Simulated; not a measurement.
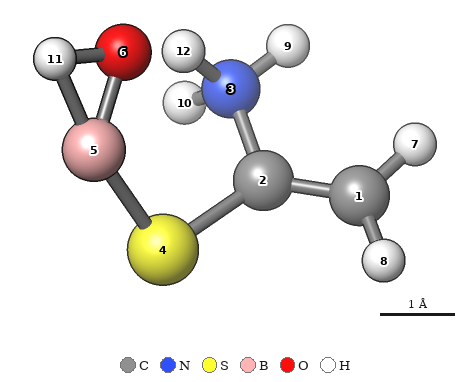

Figure 1. The starting structure (ball-and-stick view, seen at a tilt; atoms are numbered from 1 in the order of the input).

# Run report: C₂H₆BNOS, molecular dynamics (part 1 of 3)

C₂H₆BNOS, computed with RKS PBE0-D4/cc-pVDZ.

It belongs to a series of runs on one base structure; here: dynamics from the highest image of the converged band. Figures and captions count atoms from 1; the log counts them from 0 in places.

The input:
```yaml
crystal:
  periodic: [false, false, false]
  atoms:
    - { symbol: C, position_ang: [0.013489, -1.97307, 0.238484] }
    - { symbol: C, position_ang: [0.033652, -0.782203, -0.373833] }
    - { symbol: "N", position_ang: [1.060461, 0.193468, -0.022179] }
    - { symbol: S, position_ang: [-1.182519, -0.071321, -1.428764] }
    - { symbol: B, position_ang: [-1.559049, 1.531498, -0.451539] }
    - { symbol: O, position_ang: [-0.626431, 1.87099, 0.550958] }
    - { symbol: H, position_ang: [0.809518, -2.277494, 0.92355] }
    - { symbol: H, position_ang: [-0.803256, -2.66803, 0.05063] }
    - { symbol: H, position_ang: [1.760913, -0.18331, 0.621326] }
    - { symbol: H, position_ang: [1.520704, 0.55216, -0.863628] }
    - { symbol: H, position_ang: [-1.421898, 2.668082, 0.358399] }
    - { symbol: H, position_ang: [0.471417, 1.084032, 0.430596] }
basis:
  gaussian: { orbitals: cc-pVDZ }
hamiltonian:
  xc: pbe0
  dispersion: d4
md:
  timestep: 0.5
  n_steps: 200
  ensemble: nve
  temperature: 300.0
  initial_velocities: maxwell_boltzmann
  seed: 7280
```

Machine: 2 threads of AMD EPYC (Zen 5), 16 GiB of memory available, shared host.

Run as:
```bash
dft run input.yaml --threads 2 --pin off --max-ram 3072MiB --backend cpu --events-out ev --progress --plain --runs-dir out
```

What the program printed:
```
Engine: dft, x86_64-unknown-linux-gnu
Functional definition: PBE0
  parameter a = 0.25
  parameter kappa = 0.804
  parameter beta = 0.06672455060314922
  exchange = (1 - a)*pbe_x(kappa = kappa, mu = beta*pi^2/3) + a*exact_x
  correlation = pbe_c(beta = beta)
1283 factors; integrals over basis functions are off by at most 3.2e-4 eV
mean field evaluation 1: about -17199.5867 eV, gradient 5.7e1 eV
mean field evaluation 2: about -17190.4635 eV, gradient 8.8e1 eV
mean field evaluation 4: about -17206.5248 eV, gradient 4.1e0 eV
mean field evaluation 8: about -17206.6332 eV, gradient 5.7e-1 eV
mean field evaluation 16: about -17206.6341 eV, gradient 9.9e-5 eV
mean field -17206.63414664 eV, -632.3321418135 hartree, gradient 4.1e-5 eV, S^2 0.000000; 0 other end points of the search recorded, 0 dependent functions left out
the calculation of the forces begins
reference -17206.63417323 eV, -632.3321427906 hartree; 27, 27 occupied and 91, 91 virtual orbitals, 1283 factors
md step     0: t =     0.00 fs  T =   300.0 K  F+E_penalty+E_count = -17206.89448537 eV  E_kin = 0.387780 eV  conserved = -17206.50670537 eV  (30 SCF iters)
these checks for a lower state are left out or cut short: starts, cluster_reference, orbital_swaps, neighbouring_geometries, increment
1283 factors; integrals over basis functions are off by at most 3.1e-4 eV
mean field -17206.62604527 eV, -632.3318440938 hartree, gradient 9.6e-6 eV, S^2 0.000000; 0 other end points of the search recorded, 0 dependent functions left out
the calculation of the forces begins
reference -17206.62607192 eV, -632.3318450732 hartree; 27, 27 occupied and 91, 91 virtual orbitals, 1283 factors
md step     1: t =     0.50 fs  T =   293.3 K  F+E_penalty+E_count = -17206.88554335 eV  E_kin = 0.379073 eV  conserved = -17206.50647032 eV  (35 SCF iters, 3 dispersion substeps)
[... from here on the SCF iterations and repeated set-up lines of each step are left out, up to the last step ...]
md step     2: t =     1.00 fs  T =   275.7 K  F+E_penalty+E_count = -17206.86241592 eV  E_kin = 0.356424 eV  conserved = -17206.50599205 eV  (35 SCF iters, 3 dispersion substeps)
md step     3: t =     1.50 fs  T =   253.0 K  F+E_penalty+E_count = -17206.83242805 eV  E_kin = 0.326972 eV  conserved = -17206.50545610 eV  (35 SCF iters, 3 dispersion substeps)
md step     4: t =     2.00 fs  T =   231.3 K  F+E_penalty+E_count = -17206.80394489 eV  E_kin = 0.298925 eV  conserved = -17206.50501964 eV  (35 SCF iters, 3 dispersion substeps)
md step     5: t =     2.50 fs  T =   215.9 K  F+E_penalty+E_count = -17206.78385587 eV  E_kin = 0.279075 eV  conserved = -17206.50478127 eV  (35 SCF iters, 3 dispersion substeps)
md step     6: t =     3.00 fs  T =   209.8 K  F+E_penalty+E_count = -17206.77595562 eV  E_kin = 0.271179 eV  conserved = -17206.50477648 eV  (35 SCF iters, 3 dispersion substeps)
md step     7: t =     3.50 fs  T =   213.0 K  F+E_penalty+E_count = -17206.78034486 eV  E_kin = 0.275363 eV  conserved = -17206.50498200 eV  (35 SCF iters, 3 dispersion substeps)
md step     8: t =     4.00 fs  T =   223.2 K  F+E_penalty+E_count = -17206.79381717 eV  E_kin = 0.288501 eV  conserved = -17206.50531664 eV  (35 SCF iters, 3 dispersion substeps)
md step     9: t =     4.50 fs  T =   236.4 K  F+E_penalty+E_count = -17206.81120952 eV  E_kin = 0.305569 eV  conserved = -17206.50564028 eV  (35 SCF iters, 3 dispersion substeps)
md step    10: t =     5.00 fs  T =   249.1 K  F+E_penalty+E_count = -17206.82768851 eV  E_kin = 0.321922 eV  conserved = -17206.50576603 eV  (35 SCF iters, 3 dispersion substeps)
md step    11: t =     5.50 fs  T =   260.1 K  F+E_penalty+E_count = -17206.84171349 eV  E_kin = 0.336206 eV  conserved = -17206.50550796 eV  (35 SCF iters, 3 dispersion substeps)
md step    12: t =     6.00 fs  T =   273.2 K  F+E_penalty+E_count = -17206.85785481 eV  E_kin = 0.353074 eV  conserved = -17206.50478038 eV  (35 SCF iters, 3 dispersion substeps)
md step    13: t =     6.50 fs  T =   297.3 K  F+E_penalty+E_count = -17206.88796613 eV  E_kin = 0.384264 eV  conserved = -17206.50370232 eV  (35 SCF iters, 3 dispersion substeps)
md step    14: t =     7.00 fs  T =   345.5 K  F+E_penalty+E_count = -17206.94923777 eV  E_kin = 0.446632 eV  conserved = -17206.50260611 eV  (35 SCF iters, 3 dispersion substeps)
md step    15: t =     7.50 fs  T =   431.1 K  F+E_penalty+E_count = -17207.05916840 eV  E_kin = 0.557290 eV  conserved = -17206.50187873 eV  (34 SCF iters, 3 dispersion substeps)
md step    16: t =     8.00 fs  T =   563.3 K  F+E_penalty+E_count = -17207.22989511 eV  E_kin = 0.728159 eV  conserved = -17206.50173610 eV  (34 SCF iters, 3 dispersion substeps)
md step    17: t =     8.50 fs  T =   745.0 K  F+E_penalty+E_count = -17207.46516252 eV  E_kin = 0.963009 eV  conserved = -17206.50215356 eV  (30 SCF iters, 3 dispersion substeps)
md step    18: t =     9.00 fs  T =   973.1 K  F+E_penalty+E_count = -17207.76087279 eV  E_kin = 1.257830 eV  conserved = -17206.50304234 eV  (34 SCF iters, 3 dispersion substeps)
md step    19: t =     9.50 fs  T =  1239.5 K  F+E_penalty+E_count = -17208.10667528 eV  E_kin = 1.602193 eV  conserved = -17206.50448215 eV  (33 SCF iters, 3 dispersion substeps)
md step    20: t =    10.00 fs  T =  1530.5 K  F+E_penalty+E_count = -17208.48513624 eV  E_kin = 1.978353 eV  conserved = -17206.50678305 eV  (33 SCF iters, 3 dispersion substeps)
md step    21: t =    10.50 fs  T =  1823.7 K  F+E_penalty+E_count = -17208.86759862 eV  E_kin = 2.357320 eV  conserved = -17206.51027862 eV  (33 SCF iters, 3 dispersion substeps)
md step    22: t =    11.00 fs  T =  2085.3 K  F+E_penalty+E_count = -17209.21019992 eV  E_kin = 2.695451 eV  conserved = -17206.51474898 eV  (32 SCF iters, 5 dispersion substeps)
md step    23: t =    11.50 fs  T =  2275.1 K  F+E_penalty+E_count = -17209.45919498 eV  E_kin = 2.940836 eV  conserved = -17206.51835933 eV  (31 SCF iters, 5 dispersion substeps)
md step    24: t =    12.00 fs  T =  2369.6 K  F+E_penalty+E_count = -17209.58014259 eV  E_kin = 3.062881 eV  conserved = -17206.51726139 eV  (31 SCF iters, 5 dispersion substeps)
md step    25: t =    12.50 fs  T =  2398.7 K  F+E_penalty+E_count = -17209.61042063 eV  E_kin = 3.100596 eV  conserved = -17206.50982425 eV  (31 SCF iters, 5 dispersion substeps)
md step    26: t =    13.00 fs  T =  2449.3 K  F+E_penalty+E_count = -17209.66974015 eV  E_kin = 3.165932 eV  conserved = -17206.50380856 eV  (31 SCF iters, 5 dispersion substeps)
md step    27: t =    13.50 fs  T =  2582.0 K  F+E_penalty+E_count = -17209.84571641 eV  E_kin = 3.337506 eV  conserved = -17206.50821064 eV  (31 SCF iters, 5 dispersion substeps)
md step    28: t =    14.00 fs  T =  2753.0 K  F+E_penalty+E_count = -17210.07570382 eV  E_kin = 3.558592 eV  conserved = -17206.51711222 eV  (31 SCF iters, 5 dispersion substeps)
md step    29: t =    14.50 fs  T =  2864.2 K  F+E_penalty+E_count = -17210.22290081 eV  E_kin = 3.702270 eV  conserved = -17206.52063076 eV  (31 SCF iters, 5 dispersion substeps)
md step    30: t =    15.00 fs  T =  2860.9 K  F+E_penalty+E_count = -17210.21627430 eV  E_kin = 3.698032 eV  conserved = -17206.51824187 eV  (31 SCF iters, 5 dispersion substeps)
md step    31: t =    15.50 fs  T =  2753.2 K  F+E_penalty+E_count = -17210.07250940 eV  E_kin = 3.558767 eV  conserved = -17206.51374254 eV  (31 SCF iters, 5 dispersion substeps)
md step    32: t =    16.00 fs  T =  2582.1 K  F+E_penalty+E_count = -17209.84725559 eV  E_kin = 3.337587 eV  conserved = -17206.50966882 eV  (31 SCF iters, 5 dispersion substeps)
md step    33: t =    16.50 fs  T =  2389.4 K  F+E_penalty+E_count = -17209.59535987 eV  E_kin = 3.088519 eV  conserved = -17206.50684101 eV  (31 SCF iters, 5 dispersion substeps)
md step    34: t =    17.00 fs  T =  2205.1 K  F+E_penalty+E_count = -17209.35573378 eV  E_kin = 2.850355 eV  conserved = -17206.50537892 eV  (31 SCF iters, 5 dispersion substeps)
md step    35: t =    17.50 fs  T =  2044.7 K  F+E_penalty+E_count = -17209.14799896 eV  E_kin = 2.642918 eV  conserved = -17206.50508094 eV  (31 SCF iters, 5 dispersion substeps)
md step    36: t =    18.00 fs  T =  1910.4 K  F+E_penalty+E_count = -17208.97484072 eV  E_kin = 2.469353 eV  conserved = -17206.50548734 eV  (29 SCF iters, 5 dispersion substeps)
md step    37: t =    18.50 fs  T =  1796.8 K  F+E_penalty+E_count = -17208.82867766 eV  E_kin = 2.322603 eV  conserved = -17206.50607504 eV  (31 SCF iters, 5 dispersion substeps)
md step    38: t =    19.00 fs  T =  1696.5 K  F+E_penalty+E_count = -17208.69939629 eV  E_kin = 2.192909 eV  conserved = -17206.50648776 eV  (31 SCF iters, 5 dispersion substeps)
md step    39: t =    19.50 fs  T =  1603.8 K  F+E_penalty+E_count = -17208.57971756 eV  E_kin = 2.073084 eV  conserved = -17206.50663391 eV  (31 SCF iters, 5 dispersion substeps)
md step    40: t =    20.00 fs  T =  1516.5 K  F+E_penalty+E_count = -17208.46681971 eV  E_kin = 1.960214 eV  conserved = -17206.50660527 eV  (32 SCF iters, 5 dispersion substeps)
md step    41: t =    20.50 fs  T =  1434.8 K  F+E_penalty+E_count = -17208.36112820 eV  E_kin = 1.854583 eV  conserved = -17206.50654541 eV  (32 SCF iters, 5 dispersion substeps)
md step    42: t =    21.00 fs  T =  1359.8 K  F+E_penalty+E_count = -17208.26416396 eV  E_kin = 1.757613 eV  conserved = -17206.50655098 eV  (32 SCF iters, 5 dispersion substeps)
md step    43: t =    21.50 fs  T =  1292.2 K  F+E_penalty+E_count = -17208.17697720 eV  E_kin = 1.670349 eV  conserved = -17206.50662802 eV  (33 SCF iters, 5 dispersion substeps)
md step    44: t =    22.00 fs  T =  1232.6 K  F+E_penalty+E_count = -17208.09989042 eV  E_kin = 1.593195 eV  conserved = -17206.50669522 eV  (33 SCF iters, 5 dispersion substeps)
md step    45: t =    22.50 fs  T =  1181.2 K  F+E_penalty+E_count = -17208.03351258 eV  E_kin = 1.526872 eV  conserved = -17206.50664099 eV  (32 SCF iters, 5 dispersion substeps)
md step    46: t =    23.00 fs  T =  1140.1 K  F+E_penalty+E_count = -17207.98017021 eV  E_kin = 1.473739 eV  conserved = -17206.50643139 eV  (33 SCF iters, 5 dispersion substeps)
md step    47: t =    23.50 fs  T =  1112.5 K  F+E_penalty+E_count = -17207.94421524 eV  E_kin = 1.438015 eV  conserved = -17206.50619991 eV  (33 SCF iters, 5 dispersion substeps)
md step    48: t =    24.00 fs  T =  1101.5 K  F+E_penalty+E_count = -17207.93003829 eV  E_kin = 1.423858 eV  conserved = -17206.50618003 eV  (32 SCF iters, 5 dispersion substeps)
md step    49: t =    24.50 fs  T =  1107.9 K  F+E_penalty+E_count = -17207.93858604 eV  E_kin = 1.432101 eV  conserved = -17206.50648500 eV  (33 SCF iters, 5 dispersion substeps)
md step    50: t =    25.00 fs  T =  1127.5 K  F+E_penalty+E_count = -17207.96441629 eV  E_kin = 1.457439 eV  conserved = -17206.50697745 eV  (35 SCF iters, 5 dispersion substeps)
md step    51: t =    25.50 fs  T =  1155.9 K  F+E_penalty+E_count = -17208.00167732 eV  E_kin = 1.494137 eV  conserved = -17206.50753985 eV  (34 SCF iters, 5 dispersion substeps)
md step    52: t =    26.00 fs  T =  1190.3 K  F+E_penalty+E_count = -17208.04681687 eV  E_kin = 1.538536 eV  conserved = -17206.50828095 eV  (34 SCF iters, 5 dispersion substeps)
md step    53: t =    26.50 fs  T =  1224.6 K  F+E_penalty+E_count = -17208.09267132 eV  E_kin = 1.582913 eV  conserved = -17206.50975867 eV  (33 SCF iters, 5 dispersion substeps)
md step    54: t =    27.00 fs  T =  1243.9 K  F+E_penalty+E_count = -17208.12007076 eV  E_kin = 1.607915 eV  conserved = -17206.51215603 eV  (30 SCF iters, 5 dispersion substeps)
md step    55: t =    27.50 fs  T =  1225.1 K  F+E_penalty+E_count = -17208.09806108 eV  E_kin = 1.583556 eV  conserved = -17206.51450553 eV  (34 SCF iters, 5 dispersion substeps)
md step    56: t =    28.00 fs  T =  1151.3 K  F+E_penalty+E_count = -17208.00249337 eV  E_kin = 1.488152 eV  conserved = -17206.51434118 eV  (34 SCF iters, 5 dispersion substeps)
md step    57: t =    28.50 fs  T =  1038.3 K  F+E_penalty+E_count = -17207.85100485 eV  E_kin = 1.342058 eV  conserved = -17206.50894716 eV  (34 SCF iters, 5 dispersion substeps)
md step    58: t =    29.00 fs  T =   956.9 K  F+E_penalty+E_count = -17207.73640432 eV  E_kin = 1.236867 eV  conserved = -17206.49953724 eV  (33 SCF iters, 5 dispersion substeps)
md step    59: t =    29.50 fs  T =  1009.7 K  F+E_penalty+E_count = -17207.79943790 eV  E_kin = 1.305172 eV  conserved = -17206.49426583 eV  (33 SCF iters, 5 dispersion substeps)
md step    60: t =    30.00 fs  T =  1248.3 K  F+E_penalty+E_count = -17208.11334425 eV  E_kin = 1.613502 eV  conserved = -17206.49984204 eV  (33 SCF iters, 5 dispersion substeps)
md step    61: t =    30.50 fs  T =  1614.2 K  F+E_penalty+E_count = -17208.59762318 eV  E_kin = 2.086571 eV  conserved = -17206.51105185 eV  (33 SCF iters, 5 dispersion substeps)
md step    62: t =    31.00 fs  T =  1987.5 K  F+E_penalty+E_count = -17209.08745895 eV  E_kin = 2.569057 eV  conserved = -17206.51840152 eV  (33 SCF iters, 5 dispersion substeps)
md step    63: t =    31.50 fs  T =  2277.8 K  F+E_penalty+E_count = -17209.46353427 eV  E_kin = 2.944238 eV  conserved = -17206.51929677 eV  (33 SCF iters, 5 dispersion substeps)
md step    64: t =    32.00 fs  T =  2460.3 K  F+E_penalty+E_count = -17209.69664451 eV  E_kin = 3.180131 eV  conserved = -17206.51651371 eV  (32 SCF iters, 5 dispersion substeps)
md step    65: t =    32.50 fs  T =  2555.0 K  F+E_penalty+E_count = -17209.81569347 eV  E_kin = 3.302555 eV  conserved = -17206.51313823 eV  (31 SCF iters, 5 dispersion substeps)
md step    66: t =    33.00 fs  T =  2595.9 K  F+E_penalty+E_count = -17209.86623762 eV  E_kin = 3.355397 eV  conserved = -17206.51084097 eV  (31 SCF iters, 5 dispersion substeps)
md step    67: t =    33.50 fs  T =  2602.4 K  F+E_penalty+E_count = -17209.87400520 eV  E_kin = 3.363810 eV  conserved = -17206.51019566 eV  (32 SCF iters, 5 dispersion substeps)
md step    68: t =    34.00 fs  T =  2576.6 K  F+E_penalty+E_count = -17209.84208327 eV  E_kin = 3.330533 eV  conserved = -17206.51154982 eV  (31 SCF iters, 5 dispersion substeps)
md step    69: t =    34.50 fs  T =  2507.7 K  F+E_penalty+E_count = -17209.75701691 eV  E_kin = 3.241435 eV  conserved = -17206.51558143 eV  (31 SCF iters, 5 dispersion substeps)
md step    70: t =    35.00 fs  T =  2359.0 K  F+E_penalty+E_count = -17209.57059770 eV  E_kin = 3.049242 eV  conserved = -17206.52135577 eV  (32 SCF iters, 5 dispersion substeps)
md step    71: t =    35.50 fs  T =  2088.9 K  F+E_penalty+E_count = -17209.22297722 eV  E_kin = 2.700054 eV  conserved = -17206.52292331 eV  (31 SCF iters, 5 dispersion substeps)
md step    72: t =    36.00 fs  T =  1722.4 K  F+E_penalty+E_count = -17208.73619148 eV  E_kin = 2.226364 eV  conserved = -17206.50982721 eV  (31 SCF iters, 5 dispersion substeps)
md step    73: t =    36.50 fs  T =  1430.6 K  F+E_penalty+E_count = -17208.33834156 eV  E_kin = 1.849163 eV  conserved = -17206.48917876 eV  (29 SCF iters, 5 dispersion substeps)
md step    74: t =    37.00 fs  T =  1414.9 K  F+E_penalty+E_count = -17208.32196802 eV  E_kin = 1.828949 eV  conserved = -17206.49301922 eV  (31 SCF iters, 5 dispersion substeps)
md step    75: t =    37.50 fs  T =  1637.5 K  F+E_penalty+E_count = -17208.63252683 eV  E_kin = 2.116622 eV  conserved = -17206.51590469 eV  (31 SCF iters, 5 dispersion substeps)
md step    76: t =    38.00 fs  T =  1864.8 K  F+E_penalty+E_count = -17208.93664625 eV  E_kin = 2.410465 eV  conserved = -17206.52618157 eV  (30 SCF iters, 5 dispersion substeps)
md step    77: t =    38.50 fs  T =  1949.5 K  F+E_penalty+E_count = -17209.04207997 eV  E_kin = 2.519911 eV  conserved = -17206.52216902 eV  (31 SCF iters, 5 dispersion substeps)
md step    78: t =    39.00 fs  T =  1897.6 K  F+E_penalty+E_count = -17208.96771392 eV  E_kin = 2.452881 eV  conserved = -17206.51483314 eV  (31 SCF iters, 5 dispersion substeps)
md step    79: t =    39.50 fs  T =  1774.6 K  F+E_penalty+E_count = -17208.80318603 eV  E_kin = 2.293909 eV  conserved = -17206.50927675 eV  (31 SCF iters, 5 dispersion substeps)
md step    80: t =    40.00 fs  T =  1639.7 K  F+E_penalty+E_count = -17208.62549633 eV  E_kin = 2.119519 eV  conserved = -17206.50597776 eV  (31 SCF iters, 5 dispersion substeps)
md step    81: t =    40.50 fs  T =  1531.2 K  F+E_penalty+E_count = -17208.48352326 eV  E_kin = 1.979279 eV  conserved = -17206.50424460 eV  (31 SCF iters, 5 dispersion substeps)
md step    82: t =    41.00 fs  T =  1470.1 K  F+E_penalty+E_count = -17208.40373572 eV  E_kin = 1.900280 eV  conserved = -17206.50345585 eV  (31 SCF iters, 5 dispersion substeps)
md step    83: t =    41.50 fs  T =  1465.9 K  F+E_penalty+E_count = -17208.39800256 eV  E_kin = 1.894763 eV  conserved = -17206.50323980 eV  (31 SCF iters, 5 dispersion substeps)
md step    84: t =    42.00 fs  T =  1521.5 K  F+E_penalty+E_count = -17208.47016415 eV  E_kin = 1.966683 eV  conserved = -17206.50348163 eV  (32 SCF iters, 5 dispersion substeps)
md step    85: t =    42.50 fs  T =  1635.1 K  F+E_penalty+E_count = -17208.61769215 eV  E_kin = 2.113513 eV  conserved = -17206.50417957 eV  (31 SCF iters, 5 dispersion substeps)
```

Cost: the PBE0-D4/cc-pVDZ dynamics run behind this (12 atoms in its input) took 5.1 min of wall time on 2 threads of AMD EPYC 9R45 (Zen 5). The machine was shared, so the time is rough. The program was a development build.
